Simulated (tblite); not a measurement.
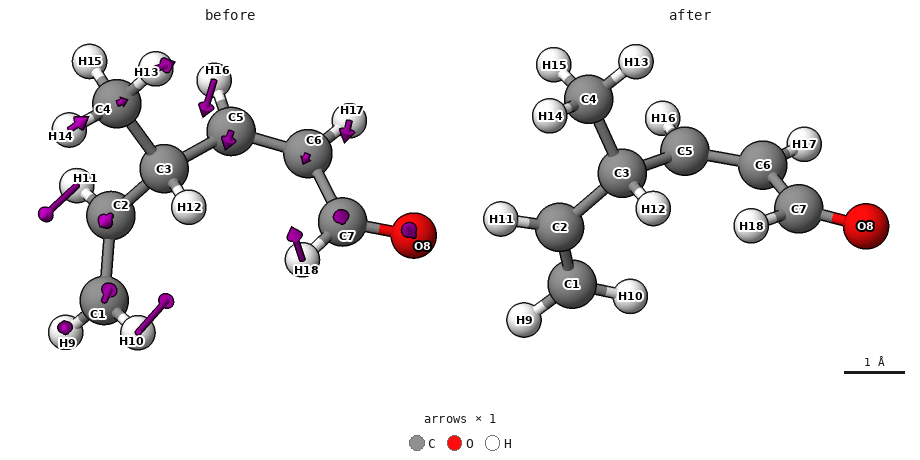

The structure of C7H10O (charge +1, multiplicity 2) before (left) and after (right) a relaxation, at one scale. The purple arrows give the displacements, at their true length.

Style: ball-and-stick. Shown at a tilt.

Theory: GFN2-xTB geometry optimisation, gas phase in tblite 0.8.0. 

Describe what moved and what it gained.

Over 169 geometry steps the energy falls by 0.501 eV. H10 moves most after the best rigid fit: 1.95 Å. By element the largest moves are H 1.95 Å, C 0.68 Å, O 0.64 Å. Near-neighbour distances that change, for instance: C1–C2 1.437 → 1.339 Å, C7–H18 1.093 → 1.136 Å, C7–O8 1.220 → 1.182 Å, C3–C5 1.517 → 1.496 Å. Bond angles that change, for instance: C6–C7–O8 120.4° → 129.7°, C6–C7–H18 117.7° → 109.5°, C2–C3–H12 109.8° → 104.9°. Among other motions, groups turn about C2–C3 by about 75°.

Run time: the GFN2-xTB geometry optimisation behind this (18 atoms in its input) needed 0.95 s (wall time) on one thread of Arm Neoverse V2, with a peak memory of 0.18 GiB. The host was shared with other jobs.
